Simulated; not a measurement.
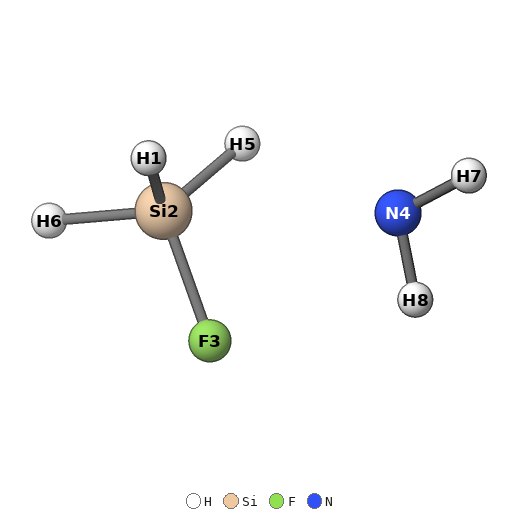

The species is neutral and a spin doublet. The computed structure is the end point of a PBE0-D4/def2-TZVP optimisation.

Which atoms are bonded, and how long are the bonds?

```json
{"bond": "H1–Si2", "length (Å)": "1.479"}
{"bond": "Si2–F3", "length (Å)": "1.606"}
{"bond": "Si2–H5", "length (Å)": "1.479"}
{"bond": "Si2–H6", "length (Å)": "1.487"}
{"bond": "N4–H7", "length (Å)": "1.025"}
{"bond": "N4–H8", "length (Å)": "1.025"}
```

Run time: the PBE0-D4/def2-TZVP run behind this (8 atoms in its input) needed 57 s on 4 threads of Intel Xeon 6975P-C. The host was shared, so the time is rough. The program was a development build.
